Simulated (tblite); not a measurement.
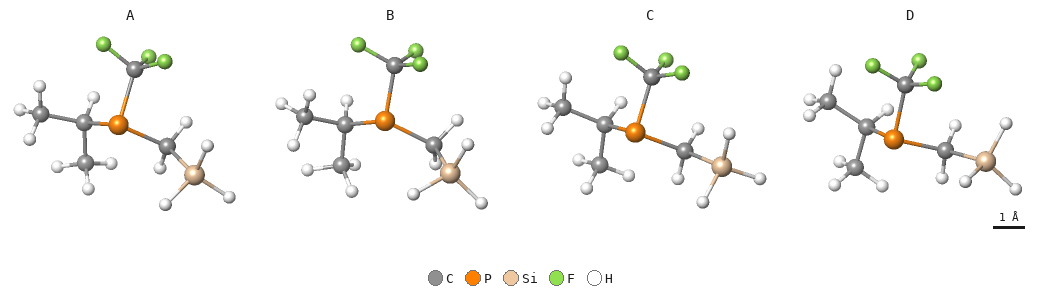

4 geometries from one relaxation of C5H12F3PSi, in shuffled order. The picture is a ball-and-stick view, seen at a tilt.

Computed with tblite, GFN2-xTB geometry optimisation, gas phase. 

**Order the frames from highest to lowest energy.**

B, A, C, D. They are steps 0, 40, 97, 184, at +34.0 kcal/mol, +2.76 kcal/mol, +0.58 kcal/mol relative to the last. After 184 geometry steps the energy has fallen by 34.0 kcal/mol. The atom that moves furthest after the best rigid fit is an H atom (1.30 Å). Largest moves by element: H 1.30 Å, F 1.12 Å, C 0.88 Å, P 0.79 Å, Si 0.65 Å. Some distances before and after: C–P 1.822 → 1.882 Å, C–Si 1.869 → 1.920 Å, C–H 1.130 → 1.089 Å, C–F 1.382 → 1.344 Å. Among the angles between lasting bonds that change: C–P–C 117.6° → 99.7°, C–P–C 107.9° → 95.6°, P–C–H 116.5° → 105.4°. Among other motions, groups turn about C–C by about 35°, C–C by about 35°.

The GFN2-xTB geometry optimisation behind this (22 atoms in its input) took 1.6 s of wall time on one thread of Intel Xeon 6975P-C, with a peak memory of 0.18 GiB. The host was shared with other jobs, which can slow a run.
